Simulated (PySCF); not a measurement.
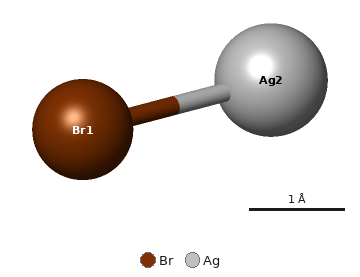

**Figure 1.** The structure (ball-and-stick view, seen at a tilt; atoms are numbered from 1 in the order of the input). Sticks mark near contacts. Bond lengths as drawn: Ag–Br 2.41 Å.

## Single-point calculation, with input and output: AgBr

The run: single-point calculation of AgBr, SMILES [Br][Ag]. Method and program: SVWN5/def2-TZVPPD, RKS, core potentials def2-svp (PySCF 2.14.0).

The geometry comes from this level: PBE0-D4/def2-TZVP.

**The input (input.py)**
```python
# [Br][Ag]
from pyscf import gto, dft

system = gto.M(
    atom='Br 1.040000 -0.393400 0.519100; Ag -1.010500 0.333200 -0.515000',
    max_memory=1860,
    ecp={'Ag': 'def2-svp'},
    basis='def2-tzvppd',
    verbose=3,
)

myscf = dft.RKS(system, xc='svwn')
myscf.grids.level = 5
myscf.conv_tol = 1e-10
myscf.kernel()
if not myscf.converged:
    myscf = myscf.newton().run(myscf.mo_coeff, myscf.mo_occ)

e_final = myscf.e_tot
print('Final energy', e_final)
```

Hardware: 1 thread of Arm Neoverse V1, 24 GiB of memory available, shared host.

Launched with:
```bash
OMP_NUM_THREADS=1 python input.py
```

**Log**
```
converged SCF energy = -2717.38756231307
Final energy -2717.387562313074
```

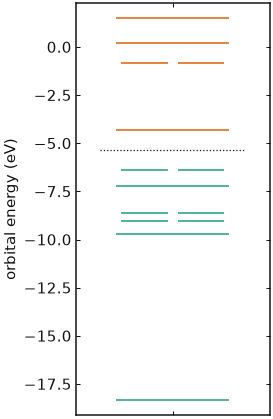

**Figure 2.** Orbital energies near the frontier; the dotted line parts filled from empty levels, and levels within 0.02 eV of each other stand side by side. Highest filled −6.41 eV, lowest empty −4.33 eV, 2.08 eV apart.

**Key numbers**

- outcome: converged
- total energy: −2717.387562 hartree
- basis functions: 113
- HOMO: −6.41 eV
- LUMO: −4.33 eV
- dipole moment: 4.53 D
- wall time: 9 s
- peak memory: 0.41 GiB
